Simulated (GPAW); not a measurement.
# Li₃TiCl₆: crystal density minus free atoms

Li₃TiCl₆ (space group Fm3̄m, No. 225); a = 9.753 Å. The map shows the electron density less that of free, spherical, neutral atoms set at the same places, in a plane through a Ti atom and its nearest Cl neighbour. It comes from a PBE density from GPAW (a 550 eV cutoff and 4 × 4 × 4 k-points). The cell and the atoms were relaxed with PBE first. Red marks more electrons than in the free atoms, blue fewer; grey discs hide the 0.65 Å about each nucleus in or near the plane.

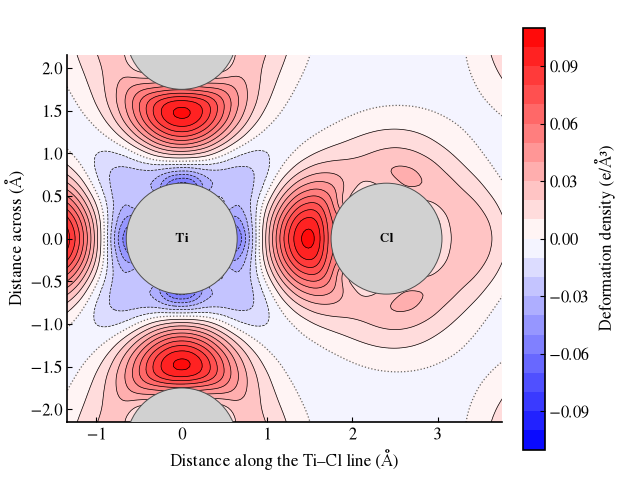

Ti and Cl are 2.40 Å apart. Along the line between them the deformation density peaks 0.91 Å from Cl, at 0.112 e/Å³; halfway it is 0.075 e/Å³. Summed over the region nearest to each atom, the charges are Cl −0.18 e, Ti +0.21 e and Li +0.30 e (positive: electrons lost). In the whole cell, more than half an ångström from the nuclei, the deformation density runs from −0.108 to 0.113 e/Å³. Whether Li₃TiCl₆ takes this structure at room conditions isn't tested here.

Values given without a source come from calculations.

Run time: 19 s on 4 MPI ranks of Arm Neoverse V2, shared host (GPAW, SCF and density, PBE, Li3TiCl6, 10 atoms, k-mesh 4×4×4, cutoff 550 eV).
